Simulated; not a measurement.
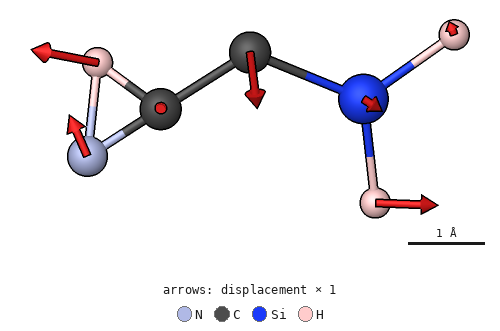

A relaxation of C$_{2}$H$_{3}$NSi. The starting structure is drawn; red arrows show the displacements, at their true length. The two geometries are superimposed by the best rigid fit.

Style: ball-and-stick. Shown at a tilt.



All numbers below come from an electronic-structure code, RKS PBE-D4/def2-SVP. (force threshold 0.03 eV/Å; at most 250 steps)

### What happened in the run?

Over 13 geometry steps the energy falls by 81.3 kcal/mol. Largest force component: 12 eV/Å at the start, 0.028 eV/Å at the end. The atom that moves furthest after the best rigid fit is an H atom (1.03 Å). By element the largest moves are H 1.03 Å, C 0.84 Å, N 0.62 Å, Si 0.32 Å. Some distances before and after: C–H 1.060 → 1.946 Å, H–N 1.268 → 1.029 Å, C–C 1.405 → 1.294 Å, C–N 1.156 → 1.243 Å. Bonds break: C–H (1.06 → 1.95 Å). Among the angles between lasting bonds that change: C–N–H 51.6° → 117.6°, C–C–Si 123.5° → 179.2°, N–C–C 179.5° → 173.5°. Cost: 17 s on 2 threads of Arm Neoverse V1, on a shared host.
